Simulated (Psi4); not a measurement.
# BrI (iodine monobromide) at HF/def2-TZVPPD (core potential, sweep point 5)

What is the vertical ionisation energy of BrI (iodine monobromide) at HF/def2-TZVPPD (core potential, sweep point 5)? 

The calculation is run with Psi4 1.11.

## 1. Starting point

BrI: 2 atoms, total charge 0, spin state singlet. As SMILES, `BrI`. Geometry: relaxed at GFN2-xTB.

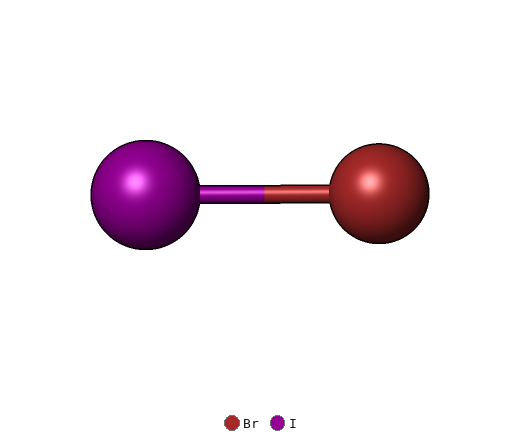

Viewed from a chosen angle; bromine red, iodine purple.

## 2. The energy at HF/def2-TZVPPD (core potential, sweep point 5)

Input file bri.py:

```python
import psi4

psi4.set_memory('1600 MB')
psi4.set_num_threads(1)
psi4.core.set_output_file('run.log', False)

mol = psi4.geometry("""
0 1
Br     0.000000     0.000000     0.000000
I      0.000000     0.000000     2.457970
units angstrom
symmetry c1
""")

options = {'basis': 'def2-TZVPPD', 'puream': True, 'scf_type': 'pk'}
psi4.set_options(options)

E = psi4.energy('hf')
print(f'hf energy: {E:.10f} Eh')
```

Command:

```
python bri.py
```

run.log:

```text
=> Loading Basis Set <=

    Name: DEF2-TZVPPD
    Role: ORBITAL
    Keyword: BASIS

    !!!  WARNING: ECP capability is in beta. Please check occupations closely.  !!!

         ---------------------------------------------------------
                                   SCF
                              RHF Reference
                        1 Threads,   1525 MiB Core
         ---------------------------------------------------------

  ==> Geometry <==

    Molecular point group: c1
    Full point group: C_inf_v

    Geometry (in Angstrom), charge = 0, multiplicity = 1:

       Center              X                  Y                   Z               Mass
    ------------   -----------------  -----------------  -----------------  -----------------
         BR           0.000000000000     0.000000000000    -1.515514172379    78.918337600000
         I            0.000000000000     0.000000000000     0.942455827621   126.904471900000

  Running in c1 symmetry.

  Rotational constants: A = ************  B =      0.05734  C =      0.05734 [cm^-1]
  Rotational constants: A = ************  B =   1719.10614  C =   1719.10614 [MHz]
  Nuclear repulsion =  188.379052362823785

  Charge       = 0
  Multiplicity = 1
  Electrons    = 60
  Nalpha       = 30
  Nbeta        = 30

  ==> Algorithm <==

[... 71 lines left out ...]
   @RHF iter SAD: -2864.69041680554392   -2.86469e+03   0.00000e+00
[... 1 line left out ...]
   @RHF iter   2: -2869.01926748015967   -2.82125e-01   5.68239e-03 DIIS/ADIIS
[... 1 line left out ...]
   @RHF iter   4: -2869.08304466960999   -5.85223e-04   1.51058e-04 DIIS/ADIIS
[... 1 line left out ...]
   @RHF iter   6: -2869.08322214384316   -3.69187e-05   1.02916e-05 DIIS
[... 1 line left out ...]
   @RHF iter   8: -2869.08322603165652   -2.82940e-07   1.09457e-06 DIIS
[... 1 line left out ...]
  Energy and wave function converged.
[... 14 lines left out ...]
    Virtual:

      31A     -0.011967    32A      0.057653    33A      0.058356
      34A      0.058357    35A      0.067413    36A      0.093715
      37A      0.093715    38A      0.099863    39A      0.159013
[... 25 lines of this table left out ...]
     115A     43.511644   116A    118.657684

    Final Occupation by Irrep:
              A
    DOCC [    30 ]
    NA   [    30 ]
    NB   [    30 ]

  @RHF Final Energy: -2869.08322606648107

   => Energetics <=

    Nuclear Repulsion Energy =            188.3790523628237850
    One-Electron Energy =               -4475.5761583144740143
    Two-Electron Energy =                1418.1138798851688989
    Total Energy =                      -2869.0832260664810747

Computation Completed

Properties will be evaluated at   0.000000,   0.000000,   0.000000 [a0]

Properties computed using the SCF density matrix

 Multipole Moments:

 ------------------------------------------------------------------------------------
     Multipole            Electronic (a.u.)      Nuclear  (a.u.)        Total (a.u.)
 ------------------------------------------------------------------------------------

 L = 1.  Multiply by 2.5417464519 to convert [e a0] to [Debye]
 Dipole X            :         -0.0000217            0.0000000           -0.0000217
 Dipole Y            :         -0.0000308            0.0000000           -0.0000308
 Dipole Z            :         56.0356894          -55.7121504            0.3235390
 Magnitude           :                                                    0.3235390

 ------------------------------------------------------------------------------------

	total time  =          7 seconds =       0.12 minutes
```

On the terminal:

```text
hf energy: -2869.0832260665 Eh
```

Run time: 9.9 s. Hardware: 1 thread of Intel Xeon Platinum 8259CL at 2.50GHz (Skylake/Cascade Lake), shared host; peak memory 0.58 GiB.

## 3. The doublet cation, same level

Input file job.py:

```python
import psi4

psi4.set_memory(1600000000)
psi4.set_num_threads(1)
psi4.core.set_output_file('psi4.out', False)

geom = psi4.geometry("""
1 2
Br     0.000000     0.000000     0.000000
I      0.000000     0.000000     2.457970
symmetry c1
""")

psi4.set_options({
    'reference': 'uhf',
    'puream': True,
    'scf_type': 'pk',
    'maxiter': 150,
})

energy_value = psi4.energy('hf/def2-TZVPPD')
print(f'total energy {energy_value:.8f} hartree = {energy_value * 27.211386:.5f} eV')
for k, v in sorted(psi4.core.scalar_variables().items()):
    print(f'{k:45s} {v:18.10f}')
```

Command:

```
python job.py
```

psi4.out, shortened:

```text
[...]
    !!!  WARNING: ECP capability is in beta. Please check occupations closely.  !!!
[...]
  Running in c1 symmetry.
[...]
  Nuclear repulsion =  188.379052362823785
[...]
  Multiplicity = 2
[...]
  Nalpha       = 30
  Nbeta        = 29
[...]
   @UHF iter   2: -2868.69164643309114   -1.97920e-01   4.90599e-03 DIIS/ADIIS
[...]
   @UHF iter  14: -2868.73716759468289   -5.27272e-07   9.51686e-07 DIIS
[...]
   @S^2 Observed:                7.685872124E-01
[...]
  @UHF Final Energy: -2868.73716759468289
   => Energetics <=
    Nuclear Repulsion Energy =            188.3790523628237850
    One-Electron Energy =               -4459.8509438515175134
    Two-Electron Energy =                1402.7347238940103580
    Total Energy =                      -2868.7371675946833420
  UHF NO Occupations:
  HONO-2 :   28  A 1.9968948
  HONO-1 :   29  A 1.9962794
[...]
 Multipole Moments:
 ------------------------------------------------------------------------------------
     Multipole            Electronic (a.u.)      Nuclear  (a.u.)        Total (a.u.)
 ------------------------------------------------------------------------------------
 L = 1.  Multiply by 2.5417464519 to convert [e a0] to [Debye]
 Dipole X            :         -0.0000118            0.0000000           -0.0000118
 Dipole Y            :         -0.0000005            0.0000000           -0.0000005
 Dipole Z            :         56.3958082          -55.7121504            0.6836578
 Magnitude           :                                                    0.6836578
[...]
```

The script printed:

```text
total energy -2868.73716759 hartree = -78062.31440 eV
CURRENT ENERGY                                  -2868.7371675947
CURRENT REFERENCE ENERGY                        -2868.7371675947
DD SOLVATION ENERGY                                 0.0000000000
HF KINETIC ENERGY                                2685.7257273069
HF POTENTIAL ENERGY                             -5554.4628949016
HF TOTAL ENERGY                                 -2868.7371675947
HF VIRIAL RATIO                                     2.0681422673
NUCLEAR REPULSION ENERGY                          188.3790523628
ONE-ELECTRON ENERGY                             -4459.8509438515
PCM POLARIZATION ENERGY                             0.0000000000
PE ENERGY                                           0.0000000000
SCF ITERATION ENERGY                            -2868.7371675947
SCF ITERATIONS                                     14.0000000000
SCF TOTAL ENERGY                                -2868.7371675947
TWO-ELECTRON ENERGY                              1402.7347238940
```

Run time: 11 s. Hardware: 1 thread of Intel Xeon Platinum 8259CL at 2.50GHz (Skylake/Cascade Lake), shared host; peak memory 0.56 GiB.

## 4. Results

Level: HF/def2-TZVPPD (core potential, sweep point 5).

| quantity | value |
| --- | --- |
| singlet BrI: total energy | -2869.08323 Eh |
| singlet BrI: dipole moment | 0.82 D |
| singlet BrI: HOMO energy | -10.29 eV |
| singlet BrI: LUMO energy | -0.33 eV |
| singlet BrI: HOMO–LUMO gap | 9.96 eV |
| doublet cation: total energy | -2868.73717 Eh |
| doublet cation: HOMO energy (highest over α and β) | -16.88 eV |
| doublet cation: LUMO energy (lowest over α and β) | -8.47 eV |
| doublet cation: ⟨S²⟩ | 0.769 |
| vertical ionisation energy (to the doublet cation) | 9.417 eV |

**Reading.** Removing an electron at fixed nuclei costs 9.42 eV (217 kcal/mol). The negative HOMO energy of the first species, 10.29 eV, lies 0.87 eV above that difference.
